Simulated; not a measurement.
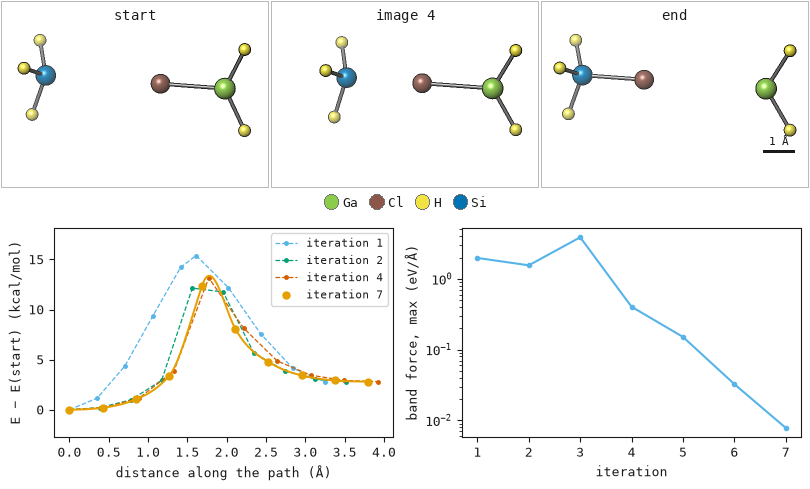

A search for the minimum-energy path of GaSiH5Cl (multiplicity 2), made up at the start of GaH$_{2}$Cl and SiH3 by the nudged elastic band. Images are numbered from 0 (start) to 9 (end). The plot follows the band through its iterations. A ball-and-stick model, seen from a free direction.

Theory: UKS PBE0/def2-SVP. Settings: 8 movable images; no climbing image; force threshold 0.03 eV/Å; iteration limit 60; starting path through a guess of the saddle point.

### Judge this run.

The run is converged, with reservations. The band converged in 7 iterations. The largest component of the band force went from 2 to 0.0078 eV/Å. No image climbed, so unless symmetry puts the highest image on the saddle point, the true maximum along this path can be higher. The first iteration put the highest image at 15.4 kcal/mol. The highest point, image 4, lies 12.4 kcal/mol above the start and 9.6 kcal/mol above the end; the end is at +2.8 kcal/mol relative to the start.

Limits of the set-up: the start holds two separate molecules, 3.8 Å apart at their closest, whose relative position is a soft coordinate and is computed without a dispersion correction.

Cost: 89 s on 4 threads of Intel(R) Xeon(R) CPU @ 2.60GHz (Ice Lake), with other jobs on the host, peak memory 0.34 GiB.
